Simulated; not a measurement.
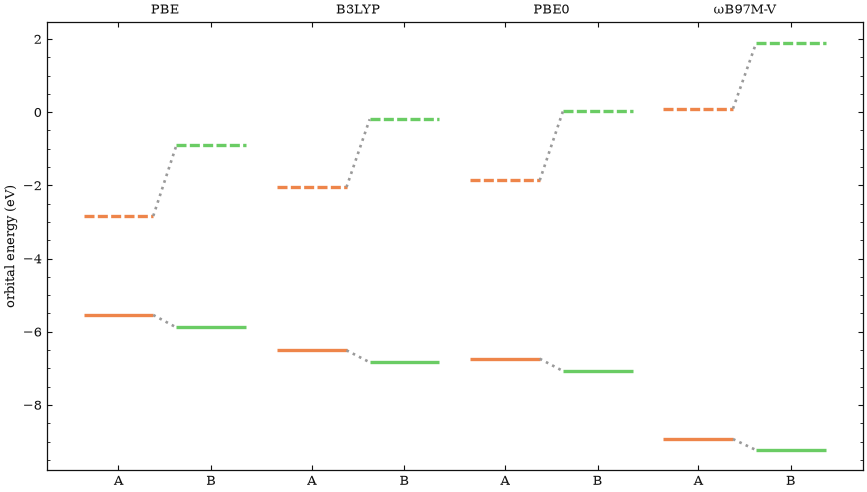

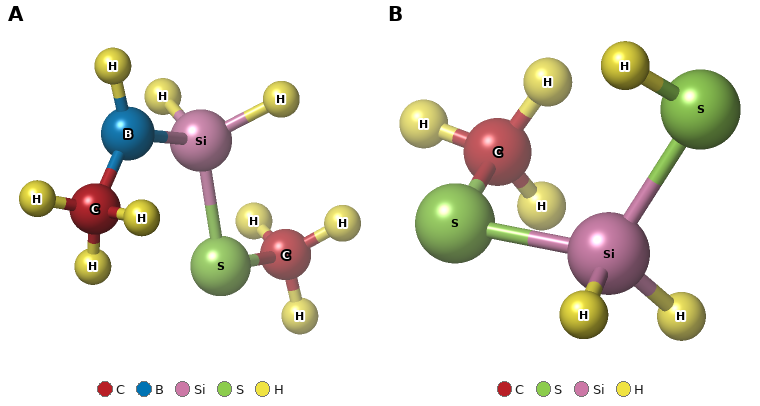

One change: A, C₂H₉BSSi (SMILES CB[SiH2]SC), becomes B, CH₆S₂Si (SMILES CS[SiH2]S). CH₄B (bound through B) on Si is replaced by SH. HOMO (solid) and LUMO (dashed) computed in def2-TZVPP at PBE0-D4/def2-TZVP geometries, both minima by their frequencies, gas phase. Empty levels above zero depend strongly on the basis.

What does the change do to HOMO and LUMO?

PBE: the HOMO falls by 0.34 eV, the LUMO rises by 1.94 eV, and the separation goes from 2.71 to 4.98 eV. B3LYP: the HOMO falls by 0.33 eV, the LUMO rises by 1.85 eV, and the separation goes from 4.46 to 6.64 eV. PBE0: the HOMO falls by 0.34 eV, the LUMO rises by 1.89 eV, and the separation goes from 4.88 to 7.10 eV. ωB97M-V: the HOMO falls by 0.30 eV, the LUMO rises by 1.80 eV, and the separation goes from 9.03 to 11.13 eV.

Do the functionals agree on the effect?

They agree on the direction for both levels; the HOMO shift lies between −0.34 and −0.30 eV and the LUMO shift between 1.80 and 1.94 eV, while the separations themselves differ by up to 6.3 eV between functionals.

Note: one conformer of each flexible molecule.
